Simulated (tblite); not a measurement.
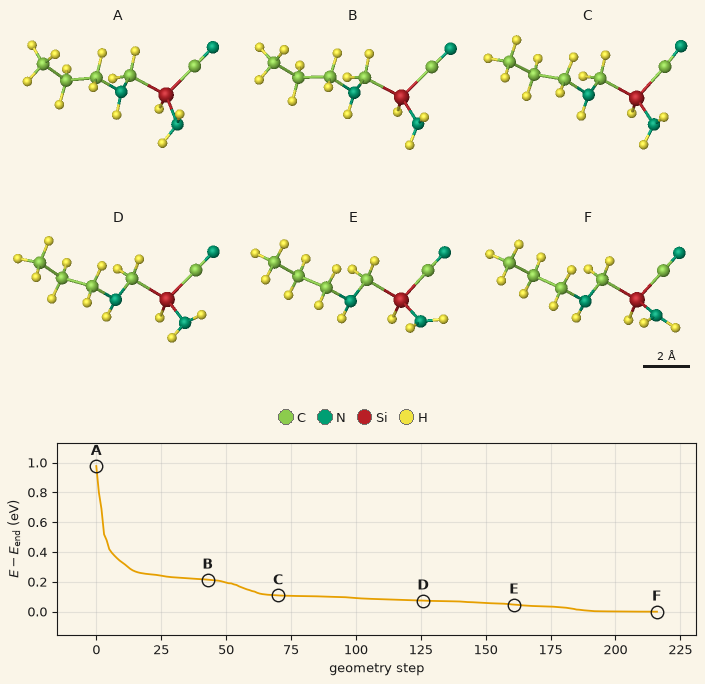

Frames of a relaxation of C5H13N3Si, marked on the history of the run. A ball-and-stick model, seen at a tilt.

All numbers below come from tblite, GFN2-xTB geometry optimisation, gas phase. 

Question: Describe the path.

Answer: An H atom moves most after the best rigid fit: 1.53 Å. By element the largest moves are H 1.53 Å, N 0.85 Å, C 0.48 Å, Si 0.18 Å. Near-neighbour distances that change, for instance: C–Si 1.784 → 1.872 Å, N–Si 1.800 → 1.713 Å, C–H 1.148 → 1.095 Å, H–N 1.054 → 1.006 Å. Bond angles that change, for instance: Si–N–H 107.9° → 121.6°, N–Si–H 108.9° → 117.9°, C–C–C 104.4° → 111.5°. Among other motions, groups turn about C–C by about 55°, C–Si by about 50°. The energy falls by 0.977 eV in 216 geometry steps. From step 0 to 43: an H atom moves most (0.55 Å), energy −0.762 eV. From step 43 to 70: H atoms move most (0.60 Å), energy −0.106 eV. From step 70 to 126: an H atom moves most (0.62 Å), energy −0.035 eV. From step 126 to 161: an H atom moves most (0.60 Å), energy −0.027 eV. From step 161 to 216: an H atom moves most (0.40 Å), energy −0.048 eV.

The GFN2-xTB geometry optimisation behind this (22 atoms in its input) took 3.4 s on one thread of Arm Neoverse N1, with a peak memory of 0.18 GiB. The host was shared with other jobs.
